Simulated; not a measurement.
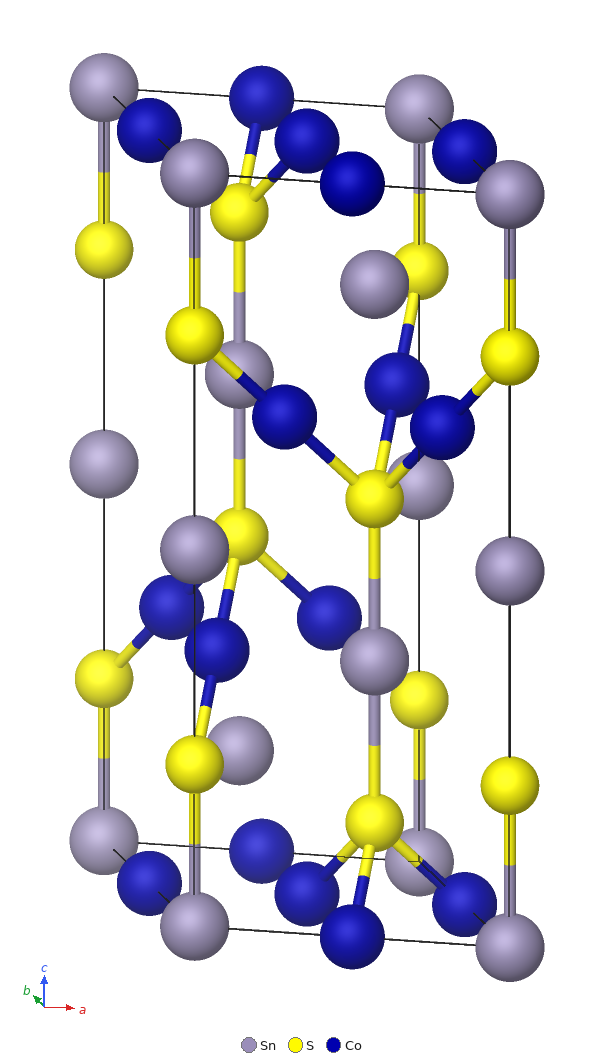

Structure drawing (ball-and-stick), viewed slightly off an axis. The conventional unit cell is outlined; an atom on or near a face, edge or corner is repeated at each equivalent position. Cell: a = 5.46 Å, b = 5.46 Å, c = 13.17 Å, α = 90.00°, β = 90.00°, γ = 120.00°.

Provenance: a generated cell, made by putting these elements into a known structure type (the compound may or may not exist in this form); not relaxed. It was the input of a calculation with the program.

**What can be read from this drawing?**

The solid is Co3Sn2S2. Its lattice is rhombohedral (trigonal R), its space group R-3m (No. 166). One cell contains 9 Co, 6 Sn, 6 S, 21 atoms in all.

Results below were computed with DFT, PAW plane waves, PBE+U; the settings were wavefunction cutoff 420 eV, k-points about 0.28 Å⁻¹ apart, Fermi-Dirac smearing of 0.069 eV, U_eff = 4.66 eV on Co d, around-mean-field double counting, collinear spins.

**Which atoms carry magnetic moments in this run, and how do they order?**

The state reached is ferromagnetic. Sizes: Co 0.3 μB; net moment 1.3 μB in the run's cell of 7 atoms.

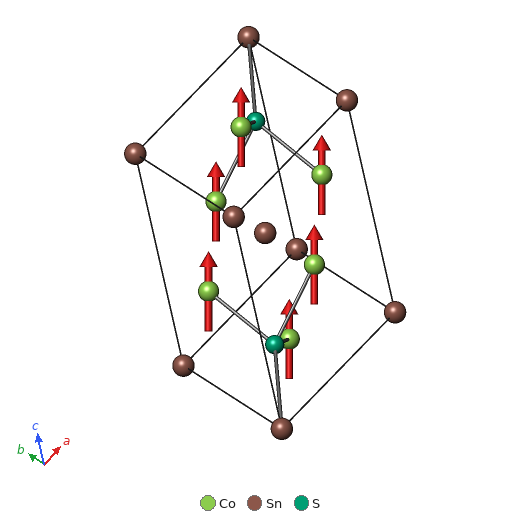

Site moments above 0.25 μB as arrows, small induced ones on non-metal atoms left out (red along the largest or up, blue against, purple across). The run's cell of 7 atoms is drawn, so axes and origin can differ from the first picture.

**How large a gap does the method give, if there is one?**

A metal: bands cross the Fermi level.

**What does a Bader analysis give?**

Co +0.24 e; Sn +0.40 to +0.54 e; S -0.83 e.

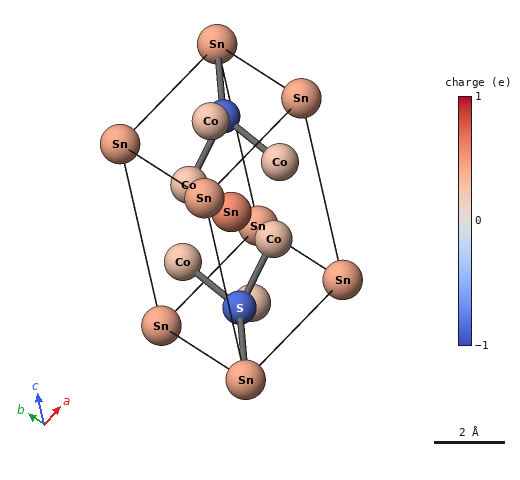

The atoms coloured by those charges. The run's cell of 7 atoms is drawn, so axes and origin can differ from the first picture.

**Does this geometry sit at a stationary point of the energy?**

No. The largest force is 0.57 eV/Å, on S. The pressure is 7.3 GPa, so the cell would expand.

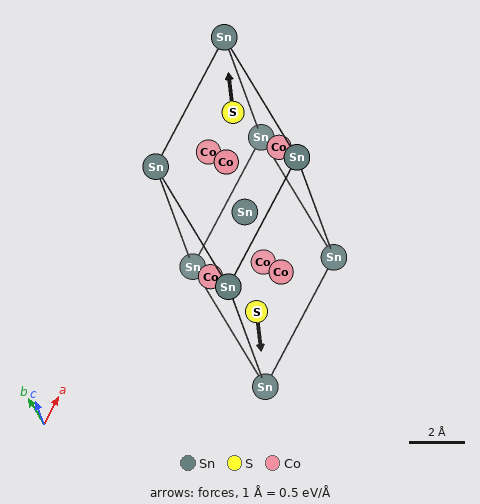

The forces as arrows. The run's cell of 7 atoms is drawn, so axes and origin can differ from the first picture.

Time and hardware: the run behind this (7 atoms in its input) took 3.8 min of wall time on one thread (processor not recorded). Launch command: `dft run input.yaml --threads 1 --pin off --max-ram 2560MiB --backend cpu --events-out ev --progress --plain --runs-dir out`. The program was a development build.
